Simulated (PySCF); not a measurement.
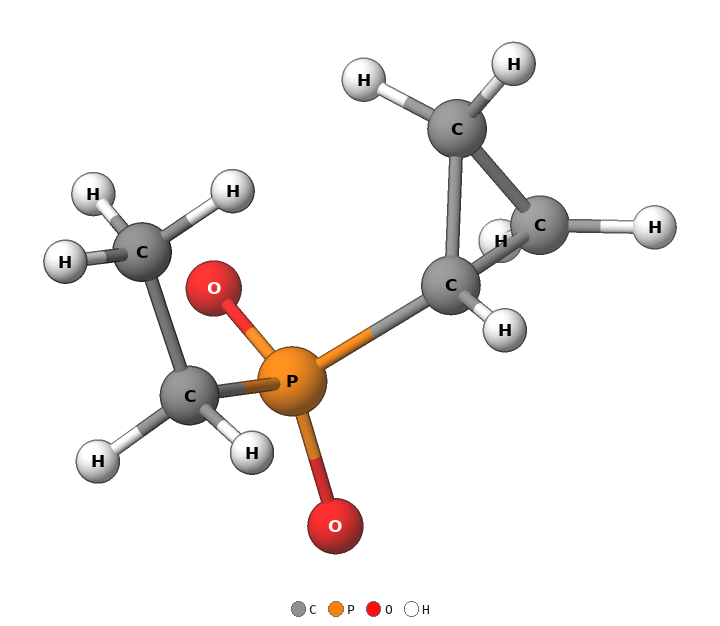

The species has charge −1 and is a spin singlet. The computed structure is the end point of a GFN2-xTB optimisation. No frequency run is at hand to confirm it as a minimum. Method: PBE0/def2-SVPD, gas phase (PySCF 2.14.0).

### What is the mean static polarisability?

94.9 bohr³.

### Estimate the HOMO energy (Kohn–Sham orbital).

−2.19 eV.

The geometry is semi-empirical. Around P such bond lengths and angles can be off by a tenth of an ångström or more and by several degrees, and values that hang on the shape move with them.

Timing: the TDDFT PBE0/def2-SVPD run behind this (18 atoms in its input) took 2.1 min (wall time) on one thread (processor not recorded).
